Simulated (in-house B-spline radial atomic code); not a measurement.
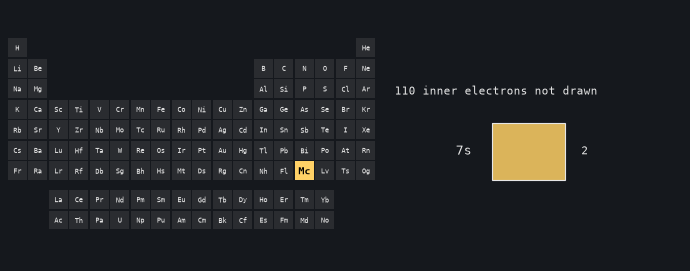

*Left, the place of moscovium in the periodic table; right, the outer shells of the closed core: a box for each of the 2l + 1 orbitals, shaded by the share of the shell that is filled, with the electron count at the right.*

# Many-body perturbation calculation, with input and output: Mc³⁺

System: Mc³⁺, core [Rn] 5f14 6d10 7s2.
Method: relativistic RPA (time-dependent Dirac-Hartree-Fock) and second-order many-body perturbation theory, no-pair Dirac-Coulomb, closed shell, B-spline basis (in-house B-spline radial atomic code).

Input:
```
basis_form = 2
Z = 115
core_configuration = [Rn] 5f14 6d10 7s2
rms_radius = 6.103572572549927
mass_number = 290
speed_of_light = 137.035999084
box_radius = 14.844
lmax = 7
intervals = 62
virtual_cutoff = 330625.0
```

The run was one of a batch that the task file lists, launched with:
```bash
python <driver script> task.json out
```

The program writes its results to a structured record and prints no log; tables and figures of this report are taken from that record.

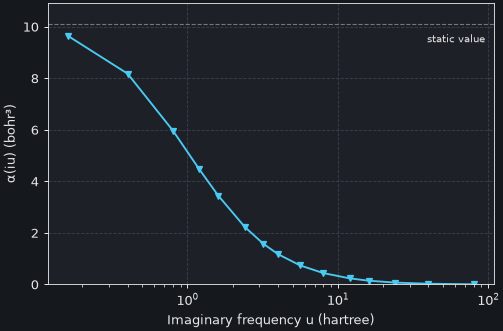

*Dipole polarisability at imaginary frequency of Mc IV (Mc³⁺), [Rn] 5f¹⁴ 6d¹⁰ 7s². Relativistic RPA on Dirac–Hartree–Fock, no-pair Dirac–Coulomb, finite nucleus, computed with a B-spline radial code.*

The static dipole polarisability is 10.1 bohr³; α(iu) falls to half of it near u = 1.0 hartree. The Casimir–Polder integral gives C₆ = 81.6 hartree bohr⁶ for two such species.

Key numbers:

- outcome: converged
- hardware: 1 CPU thread, shared host
- wall time: 22 s

Remarks:

Limits: configuration taken from the isoelectronic series; RPA puts the weak triplet-like excitations of an outer s2 shell too low.
